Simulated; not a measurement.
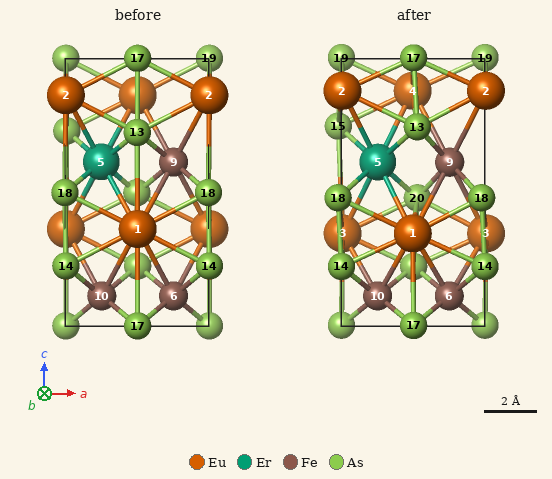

The structure of a defect cell of composition Eu4ErFe7As8 before (left) and after (right) a relaxation, at one scale.

Style: ball-and-stick. Shown: the cell of the calculation (origin shifted), along the b axis.

Atoms near the defect were shaken at random by about 0.03 Å in each direction, so part of the fall in energy undoes that.

Theory: DFT PBEsol, scalar-relativistic, plane waves, PAW.

Input file:
```yaml
crystal:
  lattice:
    - [3.9307124841, -3.9307124841, 0.0]
    - [3.9307124841, 3.9307124841, 0.0]
    - [0.0, 0.0, 10.3624098956]
  atoms:
    - { symbol: Eu, position: [0.0, 0.0, 0.0], spin: 7.33 }
    - { symbol: Eu, position: [0.5, 0.0, 0.5], spin: 7.33 }
    - { symbol: Eu, position: [0.5, 0.5, 0.0], spin: 7.33 }
    - { symbol: Eu, position: [0.0, 0.5, 0.5], spin: 7.33 }
    - { symbol: Er, position: [0.7467809564, 0.2529251065, 0.2511344701], spin: 3.0 }
    - { symbol: Fe, position: [0.25, 0.25, 0.75] }
    - { symbol: Fe, position: [0.25, 0.75, 0.25] }
    - { symbol: Fe, position: [0.75, 0.75, 0.75] }
    - { symbol: Fe, position: [0.25, 0.25, 0.25] }
    - { symbol: Fe, position: [0.75, 0.25, 0.75] }
    - { symbol: Fe, position: [0.75, 0.75, 0.25] }
    - { symbol: Fe, position: [0.25, 0.75, 0.75] }
    - { symbol: As, position: [-0.0026387695, -0.0017568496, 0.3608802999] }
    - { symbol: As, position: [0.5, 0.0, 0.8620136925] }
    - { symbol: As, position: [0.5062470894, 0.4917544277, 0.366768125] }
    - { symbol: As, position: [0.0, 0.5, 0.8620136925] }
    - { symbol: As, position: [0.0, 0.0, 0.6379863075] }
    - { symbol: As, position: [0.4931358673, 0.0052796029, 0.1363717054] }
    - { symbol: As, position: [0.5, 0.5, 0.6379863075] }
    - { symbol: As, position: [-0.0055497461, 0.4902230994, 0.1358524261] }
basis:
  ecutwfc: 420
  xc_grid: 2
kpoints:
  mp_grid: { grid: [4, 4, 2], shift: [0.5, 0.5, 0.5] }
hamiltonian:
  xc: pbesol
scf:
  occupations: { method: gaussian, width: 0.05 }
  lower_state_search: "off"
output:
  forces: true
  stress: false
  eigenvalues: true
  populations: true
  hubbard: { sites: [{ species: Er, l: f }, { species: Eu, l: f }] }
  write_density: true
  write_potential: true
  elf: true
  volumetric_format: npy
magnetization:
  spin_polarized: true
relax:
  adjacent_minimum: "off"
  f_tol: 0.03
  max_steps: 40
checkpoint:
  read: start.run
  write: ck
  compress: false
  write_wavefunctions: false
  write_every: 100000
```

Launched with:
```bash
dft run input.yaml --threads 8 --pin off --max-ram 14336MiB --backend cpu --events-out ev --progress --plain --runs-dir out
```

> Summarise the run.

The run was cut off at its time limit before the relaxation converged, so the last structure is only a point on the way. The energy falls by 3.221 eV per cell of the calculation in 2 geometry steps. The largest force component goes from 5.7 to 0.36 eV/Å. As20 moves most: 0.32 Å along [2 2 −1]. Largest moves by element: As 0.32 Å, Eu 0.18 Å, Er 0.02 Å, Fe 0.02 Å. The lattice vectors keep their values. Near-neighbour distances that change, for instance: Eu1–As13 3.740 → 4.139 Å, Eu2–As18 3.768 → 4.149 Å, Eu3–As15 3.801 → 4.164 Å, Er5–As15 2.233 → 2.560 Å. The run took 31 min on 8 threads of Arm Neoverse V2, on a shared host, peak memory 7.7 GiB.

Limits of the set-up: the periodic images lie only 5.6 Å apart, so the values are limited by the cell's size; 4f states are treated without a Hubbard U.
